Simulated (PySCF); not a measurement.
**Run report: CH₃Cl₂Si, excited-state calculation**

The run: excited-state calculation of CH₃Cl₂Si, multiplicity 2, SMILES [CH2][SiH](Cl)Cl. Method and program: TDDFT (PBE0)/def2-SVPD, UKS (PySCF 2.14.0).

The run did not end well. The geometry comes from this level: PBE0-D4/def2-TZVP.

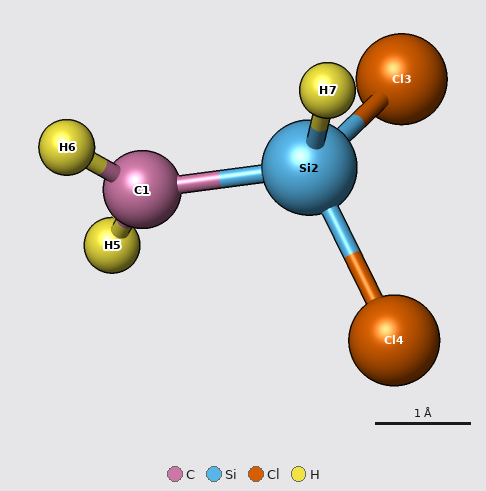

Fig. 1: The structure (ball-and-stick view, seen at a tilt; atoms are numbered from 1 in the order of the input). Bond lengths as drawn: Cl–Si 2.05 Å, C–H 1.08 to 1.09 Å, C–Si 1.82 Å and H–Si 1.48 Å.

### The input (input.py)
```python
from pyscf import gto, dft, tdscf

molecule = gto.Mole()
molecule.atom = 'geometry.xyz'
molecule.basis = 'def2-svpd'
molecule.max_memory = 1860
molecule.spin = 1
molecule.charge = 0
molecule.verbose = 3
molecule.build()

myscf = dft.UKS(molecule, xc='pbe0')
myscf.conv_tol = 1e-10
myscf.grids.level = 4
myscf.kernel()
if not myscf.converged:
    myscf = myscf.newton().run(myscf.mo_coeff, myscf.mo_occ)

etot = myscf.e_tot
print(f'total energy: {etot:.8f} hartree')

td = tdscf.TDDFT(myscf)
td.nstates = 3
td.kernel()
td.analyze()
roots = td.e * 27.211386
osc = td.oscillator_strength()
print('state   eV      nm      f')
for i, (w, f) in enumerate(zip(roots, osc), 1):
    print('%3d %9.4f %8.1f %9.5f' % (i, w, 1239.842 / w, f))
```

### File geometry.xyz
```
7
CH3Cl2Si
C     -0.692700     0.892600     0.197500
Si     0.466300    -0.499500    -0.003900
Cl     1.593800    -0.235400    -1.694300
Cl    -0.574000    -2.252500    -0.209200
H     -1.447700     1.127200    -0.545500
H     -0.668800     1.540600     1.067500
H      1.384500    -0.641000     1.142000
```

Launch command:
```bash
OMP_NUM_THREADS=1 python input.py
```

### Log
```
WARN: HOMO -0.230955484896415 >= LUMO -0.230955484896416

converged SCF energy = -1248.98456946212  <S^2> = 0.75413374  2S+1 = 2.0041295
total energy: -1248.98456946 hartree
```

### Outcome

```tsv
quantity	value
outcome	stopped at the time limit
basis functions	122
hardware	1 thread of Arm Neoverse V1, 24 GiB of memory available, shared host
wall time	2.3 min
peak memory	0.87 GiB
```

### Diagnosis

The run was cut off by its time limit, so the output is incomplete.
